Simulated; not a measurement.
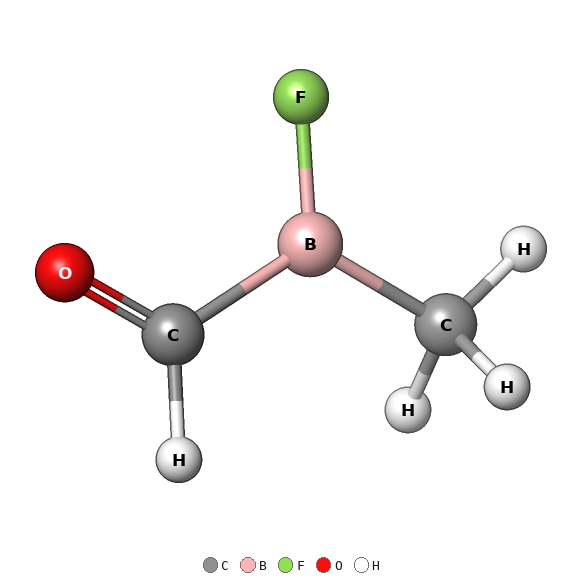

The picture shows the input geometry.

Input:

```yaml
crystal:
  periodic: [false, false, false]
  atoms:
    - {symbol: C, position_ang: [1.109899, -0.202680, 0.565413]}
    - {symbol: B, position_ang: [0.103715, 0.114454, -0.572414]}
    - {symbol: F, position_ang: [0.508279, 0.380969, -1.798792]}
    - {symbol: C, position_ang: [-1.494673, 0.151230, -0.332002]}
    - {symbol: O, position_ang: [-2.281533, 0.343417, -1.226349]}
    - {symbol: H, position_ang: [2.143077, -0.286445, 0.228172]}
    - {symbol: H, position_ang: [0.825398, -1.120734, 1.091524]}
    - {symbol: H, position_ang: [1.054874, 0.588655, 1.324430]}
    - {symbol: H, position_ang: [-1.880535, -0.015266, 0.703015]}
basis:
  gaussian: {orbitals: "6-31G*"}
hamiltonian: {xc: {name: r2SCAN}}
correlation: {method: rpa}
md: {timestep: 1 fs, n_steps: 20, ensemble: nve, temperature: 500, initial_velocities: maxwell_boltzmann, seed: 627}
```

Command:

```sh
dft run in.yaml --threads 2 --pin off --events-out ev --progress --plain --max-ram 4352MiB
```

What the program printed:

```
Error: forces are implemented only for Hartree–Fock and Kohn–Sham states of molecules, for MP2, coupled cluster and FCI on these and for active spaces without a correction or with SC-NEVPT2: ask for no forces
```

The input was rejected before any iteration.

Cost: the run behind this (9 atoms in its input) lasted 0.05 s of wall time on 2 threads of Intel Xeon at 2.6 GHz. The host was shared with other jobs. The program was a development build.
